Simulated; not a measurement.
# Ge on the In site in InP: how the atoms around it move

Ge on the In site in InP, a crystal with space group F4̄3m: charge state −1, in a supercell of 54 atoms whose total spin moment was set to 2 μB. The atoms were relaxed with r²SCAN.

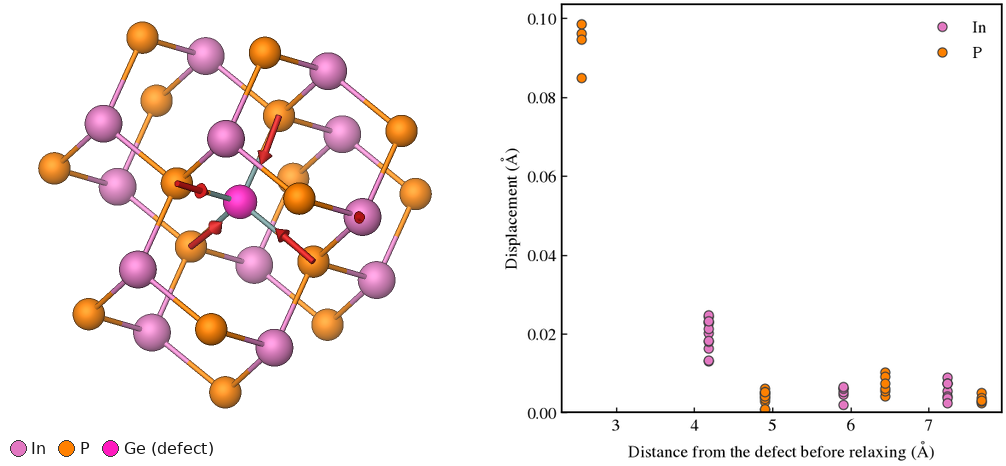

Left: the surroundings of the defect before relaxing, with arrows 15 times as long as the displacements. Right: how far each other atom moves.

The nearest neighbours of the Ge atom are four P. Their distance from it shrinks from 2.56 to 2.46 Å on average. The largest displacement of another atom is 0.10 Å; beyond 6.3 Å, half the shortest distance between a defect and its periodic image, no atom moves by more than 0.02 Å.

The run (relaxation of atoms, r2SCAN, spin-polarised, In26GeP27, 54 atoms, charge -1, k-mesh 2×2×2, cutoff 500 eV) took 23 min on 4 threads of Arm Neoverse V1, shared host.
